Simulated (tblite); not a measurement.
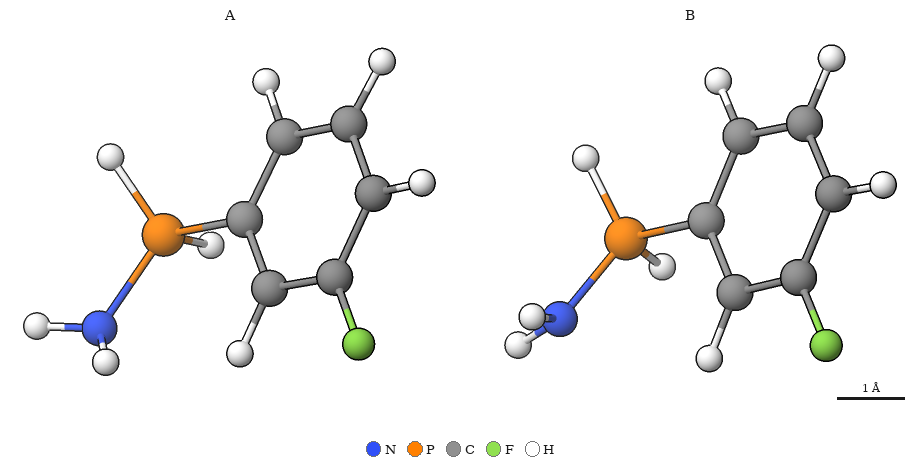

Two geometries of C6H8FNP (charge +1), drawn at one scale. One is the start of a relaxation, the other its converged end. Style: ball-and-stick. Shown from a free direction.

Theory: GFN2-xTB geometry optimisation, gas phase (tblite). 

Which of the two is the end point?

Answer. Structure B is the relaxed one. The atom that moves furthest after the best rigid fit is an H atom (0.88 Å). Largest moves by element: H 0.88 Å, N 0.24 Å, F 0.22 Å, C 0.14 Å, P 0.09 Å. Among the contacts that change: N–P 1.721 → 1.633 Å, H–P 1.422 → 1.377 Å, C–P 1.754 → 1.787 Å, C–F 1.356 → 1.330 Å. Bond angles that change, for instance: C–P–H 105.6° → 113.4°, N–P–C 115.3° → 109.5°, C–C–C 116.8° → 121.8°. Groups turn about N–P by about 40°. After 112 geometry steps the energy has fallen by 39.4 kJ/mol. The run took 0.61 s on 1 thread of Arm Neoverse V2, with other jobs on the host.
